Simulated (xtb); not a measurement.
**Frequency calculation, with input and output: CH7FOSi2 (part 1 of 2)**

CH7FOSi2, SMILES C[SiH2]O[SiH2]F, computed with GFN2-xTB (xtb 6.7.1).

The geometry was optimised with GFN2-xTB.

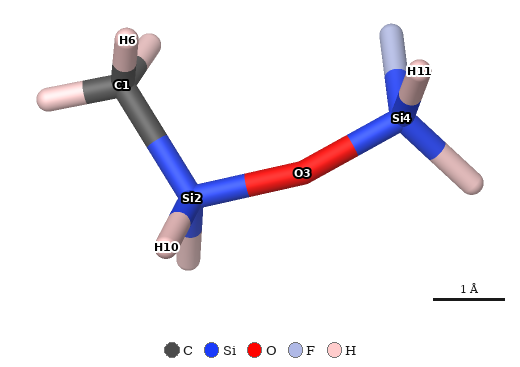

The structure as given in the input (stick view, seen at a tilt; atoms are numbered from 1 in the order of the input). Bond lengths as drawn: C–H 1.09 Å, C–Si 1.89 Å, F–Si 1.61 Å, H–Si 1.45 to 1.46 Å and O–Si 1.60 to 1.63 Å.

### Input (coord)
```
$coord
     -3.503136495309      0.663955273887     -0.369800505328  c
     -1.010757812279     -1.747826589928     -1.253701002860  si
      1.662240893743     -1.033245553162      0.111304868740  o
      3.871444116998      0.612233469856      1.369522317039  si
      3.255846934640      3.546278942734      0.883976086577  f
     -3.851318533771      0.675104658023      1.655230009821  h
     -2.916792273360      2.560333234472     -0.900756854564  h
     -5.287793847405      0.275900014195     -1.305328320585  h
     -0.486321018172     -1.746333706289     -3.969502005605  h
     -1.576428430424     -4.269647205979     -0.269645020723  h
      3.789127647010      0.271837103027      4.087307532214  h
      6.199208757312      0.087097477084      0.025605788989  h
$end
```

### File xcontrol
```
$chrg 0
$spin 0
$symmetry
   desy=0.3
$end
```

Launch command:
```bash
xtb coord --gfn2 -I xcontrol --hess > out.txt 2> xtb.err
```

### What the program printed
```
* xtb version 6.7.1
   ID    Z sym.   atoms
    1    6 c      1
    2   14 si     2, 4
    3    8 o      3
    4    9 f      5
    5    1 h      6-12

           -------------------------------------------------
          |                Calculation Setup                |
           -------------------------------------------------

          program call               : xtb coord --gfn2 -I xcontrol --hess
          coordinate file            : coord
          omp threads                :                     1

           -------------------------------------------------
          |                 G F N 2 - x T B                 |
           -------------------------------------------------

      * Hamiltonian:
        H0-scaling (s, p, d)           1.850000    2.230000    2.230000
        zeta-weighting                 0.500000
      * Dispersion:
        s8                             2.700000
        a1                             0.520000
        a2                             5.000000
        s9                             5.000000
      * Repulsion:
        kExp                           1.500000    1.000000
        rExp                           1.000000
      * Coulomb:
        alpha                          2.000000
        third order                    shell-resolved
        anisotropic                    true
        a3                             3.000000
        a5                             4.000000
        cn-shift                       1.200000
        cn-exp                         4.000000
        max-rad                        5.000000

          ...................................................
          :                      SETUP                      :
          :.................................................:
          :  # basis functions                  39          :
          :  # atomic orbitals                  37          :
          :  # shells                           19          :
          :  # electrons                        32          :
          :  max. iterations                   250          :
          :  Hamiltonian                  GFN2-xTB          :
          :  restarted?                      false          :
          :  GBSA solvation                  false          :
          :  PC potential                    false          :
          :  electronic temp.          300.0000000     K    :
          :  accuracy                    1.0000000          :
          :  -> integral cutoff          0.2500000E+02      :
          :  -> integral neglect         0.1000000E-07      :
          :  -> SCF convergence          0.1000000E-05 Eh   :
          :  -> wf. convergence          0.1000000E-03 e    :
          :  Broyden damping             0.4000000          :
          :  net charge                          0          :
          :  unpaired electrons                  0          :
          ...................................................

 iter      E             dE          RMSdq      gap      omega  full diag
   1    -18.1725274 -0.181725E+02  0.748E+00    6.85       0.0  T
   2    -18.2827401 -0.110213E+00  0.397E+00    5.75       1.0  T
   3    -18.2877730 -0.503295E-02  0.242E+00    5.97       1.0  T
   4    -18.2898522 -0.207920E-02  0.124E+00    5.75       1.0  T
   5    -18.2892405  0.611698E-03  0.500E-01    5.91       1.0  T
   6    -18.2903060 -0.106547E-02  0.105E-01    5.83       1.0  T
   7    -18.2903026  0.343220E-05  0.575E-02    5.82       1.0  T
   8    -18.2903095 -0.692695E-05  0.202E-02    5.83       1.4  T
   9    -18.2903103 -0.852279E-06  0.103E-02    5.82       2.8  T
  10    -18.2903106 -0.278590E-06  0.560E-03    5.82       5.2  T
  11    -18.2903107 -0.107610E-06  0.197E-03    5.82      14.7  T
  12    -18.2903107 -0.164481E-07  0.296E-04    5.82      97.5  T
  13    -18.2903107  0.180123E-10  0.213E-04    5.82     135.2  T

   *** convergence criteria satisfied after 13 iterations ***

         #    Occupation            Energy/Eh            Energy/eV
      -------------------------------------------------------------
         1        2.0000           -0.8458019             -23.0154
       ...           ...                  ...                  ...
        10        2.0000           -0.4831193             -13.1463
        11        2.0000           -0.4744367             -12.9101
        12        2.0000           -0.4651267             -12.6567
        13        2.0000           -0.4616630             -12.5625
        14        2.0000           -0.4303767             -11.7111
        15        2.0000           -0.4161285             -11.3234
        16        2.0000           -0.4039052             -10.9908 (HOMO)
        17                         -0.1898627              -5.1664 (LUMO)
        18                         -0.1805898              -4.9141
        19                         -0.1610130              -4.3814
        20                         -0.1444205              -3.9299
        21                         -0.1333410              -3.6284
       ...                                ...                  ...
        37                          0.9549535              25.9856
      -------------------------------------------------------------
                  HL-Gap            0.2140425 Eh            5.8244 eV
             Fermi-level           -0.2968840 Eh           -8.0786 eV

 SCC (total)                   0 d,  0 h,  0 min,  0.040 sec
 SCC setup                      ...        0 min,  0.000 sec (  0.440%)
 Dispersion                     ...        0 min,  0.000 sec (  0.271%)
 classical contributions        ...        0 min,  0.000 sec (  0.133%)
 integral evaluation            ...        0 min,  0.006 sec ( 14.565%)
 iterations                     ...        0 min,  0.020 sec ( 50.600%)
 molecular gradient             ...        0 min,  0.013 sec ( 33.208%)
 printout                       ...        0 min,  0.000 sec (  0.693%)

         :::::::::::::::::::::::::::::::::::::::::::::::::::::
         ::                     SUMMARY                     ::
         :::::::::::::::::::::::::::::::::::::::::::::::::::::
         :: total energy             -18.145944496139 Eh    ::
         :: gradient norm              0.000033009764 Eh/a0 ::
         :: HOMO-LUMO gap              5.824393584166 eV    ::
         ::.................................................::
         :: SCC energy               -18.290297500606 Eh    ::
         :: -> isotropic ES            0.063044534800 Eh    ::
         :: -> anisotropic ES          0.000975486971 Eh    ::
         :: -> anisotropic XC          0.000975028531 Eh    ::
         :: -> dispersion             -0.007175081932 Eh    ::
         :: repulsion energy           0.144353004467 Eh    ::
         :: add. restraining           0.000000000000 Eh    ::
         :: total charge               0.000000000000 e     ::
         :::::::::::::::::::::::::::::::::::::::::::::::::::::

           -------------------------------------------------
          |                Numerical Hessian                |
           -------------------------------------------------
step length          :   0.00500
SCC accuracy         :   0.30000
Hessian scale factor :   1.00000
frozen atoms in %    :   0.00000    0
RMS gradient         :   0.00003
estimated CPU  time      0.02 min

writing file <hessian>.

 projected vibrational frequencies (cm⁻¹)
eigval :       -0.00    -0.00    -0.00     0.00     0.00     0.00
eigval :       14.87    45.18    48.03   117.28   190.05   272.78
eigval :      471.91   543.98   550.35   591.43   615.98   699.91
eigval :      736.56   760.56   773.51   778.53   821.26   828.70
eigval :      854.99  1115.62  1372.92  1479.96  1482.62  2236.71
eigval :     2255.25  2355.26  2377.73  3027.12  3030.59  3046.44
           -------------------------------------------------
          |                Property Printout                |
           -------------------------------------------------

    * Orbital Energies and Occupations

         #    Occupation            Energy/Eh            Energy/eV
      -------------------------------------------------------------
         1        2.0000           -0.8458000             -23.0154
       ...           ...                  ...                  ...
         4        2.0000           -0.5973974             -16.2560
         5        2.0000           -0.5596881             -15.2299
         6        2.0000           -0.5104162             -13.8891
         7        2.0000           -0.5090826             -13.8528
         8        2.0000           -0.5087378             -13.8435
         9        2.0000           -0.4914209             -13.3722
        10        2.0000           -0.4831192             -13.1463
        11        2.0000           -0.4744360             -12.9101
        12        2.0000           -0.4651271             -12.6568
        13        2.0000           -0.4616633             -12.5625
        14        2.0000           -0.4303754             -11.7111
        15        2.0000           -0.4161279             -11.3234
        16        2.0000           -0.4039051             -10.9908 (HOMO)
        17                         -0.1898605              -5.1664 (LUMO)
        18                         -0.1805870              -4.9140
        19                         -0.1610113              -4.3813
        20                         -0.1444189              -3.9298
        21                         -0.1333389              -3.6283
        22                         -0.1083664              -2.9488
        23                         -0.0480212              -1.3067
        24                         -0.0362986              -0.9877
        25                          0.0595654               1.6209
        26                          0.0918470               2.4993
        27                          0.1772499               4.8232
       ...                                ...                  ...
        37                          0.9549559              25.9857
      -------------------------------------------------------------
                  HL-Gap            0.2140446 Eh            5.8244 eV
             Fermi-level           -0.2968828 Eh           -8.0786 eV

     #   Z          covCN         q      C6AA      α(0)
     1   6 c        3.650    -0.205    24.927     7.171
     2  14 si       3.537     0.531    98.600    19.146
     3   8 o        1.540    -0.441    21.750     6.291
     4  14 si       3.374     0.590   107.044    20.506
     5   9 f        0.705    -0.281    12.113     4.110
     6   1 h        0.925     0.039     2.469     2.457
     7   1 h        0.925     0.042     2.417     2.431
     8   1 h        0.925     0.025     2.666     2.553
     9   1 h        0.918    -0.081     4.934     3.474
    10   1 h        0.918    -0.083     5.000     3.497
    11   1 h        0.922    -0.068     4.559     3.339
    12   1 h        0.922    -0.068     4.550     3.336
```

Time and hardware: the xtb run behind this (12 atoms in its input) needed 1.9 s of wall time on one thread of Intel Xeon at 2.5 GHz (Skylake/Cascade Lake). The host was shared with other jobs, which can slow a run.
